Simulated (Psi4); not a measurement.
# C3H4 (propyne): PBE/6-31G(d) (spherical functions, sweep point 8)

What is the vertical singlet–triplet gap of C3H4 (propyne) at PBE/6-31G* (spherical functions, sweep point 8)? 

Program for the calculation: Psi4 1.11.

4 further runs of the same task are left out: 4 set aside as unsound or not needed.

**1. Starting point**

C3H4 has 7 atoms, charge 0, and is taken as a singlet. SMILES: `C#CC`. The shape is that of a PBE0-D4/def2-TZVP optimisation.

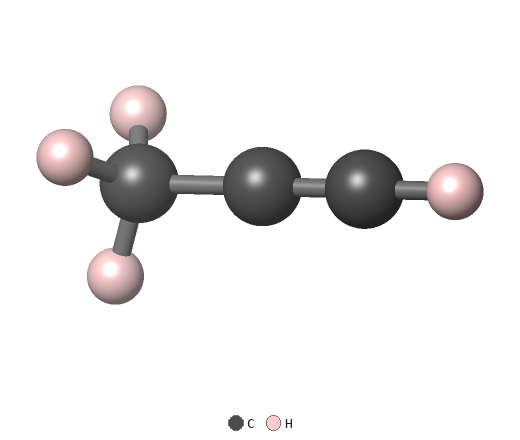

The structure, seen from a chosen angle (carbon dark grey, hydrogen pink).

**2. A single-point energy at PBE/6-31G(d) (spherical functions, sweep point 8)**

c3h4.in reads:

```
memory 1600 MB

molecule {
  C     -2.54582014    -1.26530392    -1.49658750
  C     -0.74895515    -0.37225715    -0.44051406
  C      1.42131971     0.70636073     0.83559910
  H     -4.13899154    -2.05691019    -2.43343813
  H      2.38337928     2.07280279    -0.37671690
  H      0.84975315     1.67773665     2.56537880
  H      2.77935249    -0.76242890     1.34627869
  units bohr
  symmetry c1
}

set puream true
set scf_type pk
set dft_radial_points 250
set dft_spherical_points 1202

energy("pbe/6-31G*")
print_variables()
```

Run with:

```bash
psi4 -n 1 c3h4.in c3h4.out
```

c3h4.out:

```text
[...]
  Running in c1 symmetry.
[...]
  Nuclear repulsion =   58.945343807436508
[...]
  Multiplicity = 1
[...]
  Nalpha       = 11
  Nbeta        = 11
[...]
    Number of basis functions: 50
[...]
   @RKS iter   1:  -116.17614701758961   -2.00055e-01   1.44142e-02 ADIIS/DIIS
[...]
   @RKS iter   9:  -116.48130029772665   -3.07972e-09   9.76614e-08 DIIS
[...]
    Orbital Energies [Eh]
    ---------------------
    Doubly Occupied:
       1A     -9.904319     2A     -9.884903     3A     -9.870355
       4A     -0.701239     5A     -0.623427     6A     -0.467336
       7A     -0.397904     8A     -0.382287     9A     -0.382286
      10A     -0.222791    11A     -0.222790
[...]
  @RKS Final Energy:  -116.48130029772665
   => Energetics <=
    Nuclear Repulsion Energy =             58.9453438074365081
    One-Electron Energy =                -272.1678160198014211
    Two-Electron Energy =                 114.2976511881438171
    DFT Exchange-Correlation Energy =     -17.5564792735055377
    Empirical Dispersion Energy =           0.0000000000000000
    VV10 Nonlocal Energy =                  0.0000000000000000
    Total Energy =                       -116.4813002977266478
[...]
 Multipole Moments:
 ------------------------------------------------------------------------------------
     Multipole            Electronic (a.u.)      Nuclear  (a.u.)        Total (a.u.)
 ------------------------------------------------------------------------------------
 L = 1.  Multiply by 2.5417464519 to convert [e a0] to [Debye]
 Dipole X            :         -1.7227854            1.9502263            0.2274409
 Dipole Y            :         -0.8562718            0.9693508            0.1130790
 Dipole Z            :         -1.0129411            1.1466301            0.1336890
 Magnitude           :                                                    0.2870348
[...]
```

Wall time 48 s (1 thread of Intel Xeon at 2.70GHz, shared host); peak memory 1.3 GiB.

**3. The triplet**

calc.inp reads:

```
memory 1600 mb

molecule {
  0 3
  C     -2.54582014    -1.26530392    -1.49658750
  C     -0.74895515    -0.37225715    -0.44051406
  C      1.42131971     0.70636073     0.83559910
  H     -4.13899154    -2.05691019    -2.43343813
  H      2.38337928     2.07280279    -0.37671690
  H      0.84975315     1.67773665     2.56537880
  H      2.77935249    -0.76242890     1.34627869
  units au
  symmetry c1
}

set {
  basis 6-31G*
  reference uks
  puream true
  scf_type pk
  dft_radial_points 250
  dft_spherical_points 1202
  maxiter 100
}

energy('pbe')
```

Run with:

```bash
psi4 -i calc.inp -o calc.out -n 1
```

calc.out:

```text
[...]
  Running in c1 symmetry.
[...]
  Nuclear repulsion =   58.945343807436508
[...]
  Multiplicity = 3
[...]
  Nalpha       = 12
  Nbeta        = 10
[...]
    Number of basis functions: 50
[...]
   @UKS iter   1:  -115.96909984489233    6.99261e-03   1.38683e-02 ADIIS/DIIS
[...]
   @UKS iter  10:  -116.26646187503985   -4.92389e-09   5.23706e-07 DIIS
[...]
   @S^2 Observed:                2.005229484E+00
[...]
    Orbital Energies [Eh]
    ---------------------
    Alpha Occupied:
       1A     -9.902984     2A     -9.896897     3A     -9.893023
       4A     -0.727009     5A     -0.648666     6A     -0.479360
       7A     -0.404412     8A     -0.388492     9A     -0.381361
      10A     -0.283225    11A     -0.250474    12A     -0.017441
    Alpha Virtual:
      13A      0.015547    14A      0.085239    15A      0.102801
      16A      0.149405    17A      0.154861    18A      0.200152
      19A      0.361617    20A      0.413492    21A      0.456887
      22A      0.478398    23A      0.569418    24A      0.584239
      25A      0.655170    26A      0.673654    27A      0.728608
[...]
  @UKS Final Energy:  -116.26646187503985
   => Energetics <=
    Nuclear Repulsion Energy =             58.9453438074365081
    One-Electron Energy =                -271.7361941127878708
    Two-Electron Energy =                 114.1236666892339429
    DFT Exchange-Correlation Energy =     -17.5992782589224248
    Empirical Dispersion Energy =           0.0000000000000000
    VV10 Nonlocal Energy =                  0.0000000000000000
    Total Energy =                       -116.2664618750398517
[...]
 Multipole Moments:
 ------------------------------------------------------------------------------------
     Multipole            Electronic (a.u.)      Nuclear  (a.u.)        Total (a.u.)
 ------------------------------------------------------------------------------------
 L = 1.  Multiply by 2.5417464519 to convert [e a0] to [Debye]
 Dipole X            :         -1.8264327            1.9502263            0.1237936
 Dipole Y            :         -0.9211245            0.9693508            0.0482263
 Dipole Z            :         -1.1172717            1.1466301            0.0293584
 Magnitude           :                                                    0.1360608
[...]
```

Wall time 73 s (1 thread of Intel Xeon at 2.70GHz, shared host); peak memory 1.3 GiB.

**4. Results**

At PBE/6-31G* (spherical functions, sweep point 8):

| quantity | value |
| --- | --- |
| singlet: total energy | -116.48130 Eh |
| singlet: dipole moment | 0.73 D |
| singlet: HOMO energy | -6.06 eV |
| singlet: LUMO energy | 0.89 eV |
| singlet: HOMO–LUMO gap | 6.95 eV |
| triplet: total energy | -116.26646 Eh |
| triplet: dipole moment | 0.35 D |
| triplet: HOMO energy (highest over α and β) | -0.47 eV |
| triplet: ⟨S²⟩ | 2.005 |
| vertical energy of the triplet above the singlet | 5.846 eV |

What this shows: At this shape the triplet lies 5.85 eV (564 kJ/mol) above the singlet.
